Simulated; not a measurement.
C$_{3}$H$_{9}$Cl$_{2}$O$_{3}$Ta: single-point calculation

System: C$_{3}$H$_{9}$Cl$_{2}$O$_{3}$Ta, multiplicity 2, SMILES C[O][Ta]([Cl])([Cl])([O]C)[O]C.
Method: UKS B97/def2-SVPD.

The geometry comes from this level: PBE0-D4/def2-TZVP.

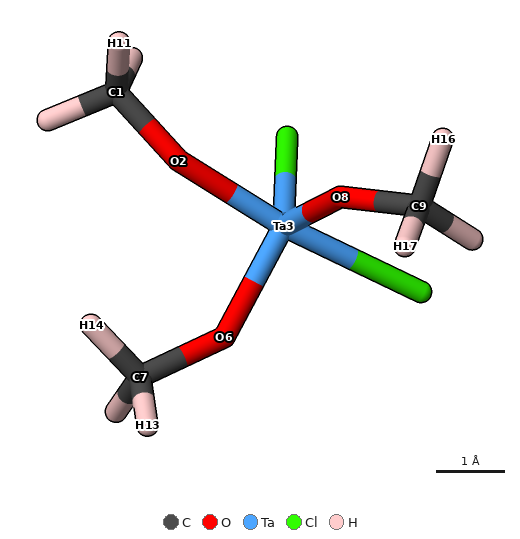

Fig. 1: The structure as given in the input (stick view, seen at a tilt; atoms are numbered from 1 in the order of the input). Sticks mark near contacts. Bond lengths as drawn: Cl–Ta 2.36 to 2.38 Å, C–H 1.09 to 1.10 Å, C–O 1.39 to 1.40 Å and O–Ta 1.86 to 1.88 Å.

## Input
```yaml
crystal:
  periodic: [false, false, false]
  atoms:
    - {symbol: C, position_ang: [1.498186, -1.723171, -1.524170]}
    - {symbol: O, position_ang: [0.766623, -0.822173, -0.756479]}
    - {symbol: Ta, position_ang: [-0.840464, -0.013481, -0.213823]}
    - {symbol: Cl, position_ang: [-1.832263, -1.266136, -1.944183]}
    - {symbol: Cl, position_ang: [-3.025675, 0.759832, 0.310041]}
    - {symbol: O, position_ang: [-0.221844, 1.714851, -0.535884]}
    - {symbol: C, position_ang: [0.926363, 2.421221, -0.916932]}
    - {symbol: O, position_ang: [-0.657739, -0.583182, 1.554303]}
    - {symbol: C, position_ang: [-1.240581, -0.599715, 2.828637]}
    - {symbol: H, position_ang: [2.290173, -1.199412, -2.066879]}
    - {symbol: H, position_ang: [1.952610, -2.479377, -0.877728]}
    - {symbol: H, position_ang: [0.834786, -2.214725, -2.244048]}
    - {symbol: H, position_ang: [1.216871, 3.103682, -0.114522]}
    - {symbol: H, position_ang: [1.750743, 1.730870, -1.121113]}
    - {symbol: H, position_ang: [0.710035, 3.002690, -1.816199]}
    - {symbol: H, position_ang: [-1.292775, -1.630745, 3.186193]}
    - {symbol: H, position_ang: [-0.625012, -0.015012, 3.516719]}
    - {symbol: H, position_ang: [-2.247538, -0.174818, 2.787964]}
basis:
  gaussian: {orbitals: def2-SVPD, fitting: {mean_field: def2-universal-jkfit}}
magnetization: {spin_polarized: true, initial_magnetization: 1}
hamiltonian: {xc: {name: B97}}
```

Launched with:
```bash
dft run in.yaml --threads 4 --pin off --events-out ev --progress --plain --max-ram 46080MiB --backend cuda --devices 0, --max-vram 37GiB
```

## Output
```
Error: a molecule whose nuclei and cores have a total charge of 98 cannot have a net charge of 0 together with 1 unpaired electrons
```

## What the run reported

```csv
quantity,value
outcome,refused by the program
hardware,"4 CPU threads, shared host"
```

## What went wrong

This input holds a deliberate fault: the charge and multiplicity don't fit the number of electrons. The program refused the input: “a molecule whose nuclei and cores have a total charge of 98 cannot have a net charge of 0 together with 1 unpaired electrons”

Run time: the run behind this (18 atoms in its input) lasted 0.05 s of wall time on one NVIDIA H100 GPU, with 4 threads of AMD EPYC 7R13. The machine and GPU were shared, so the time is rough. The program was a development build.
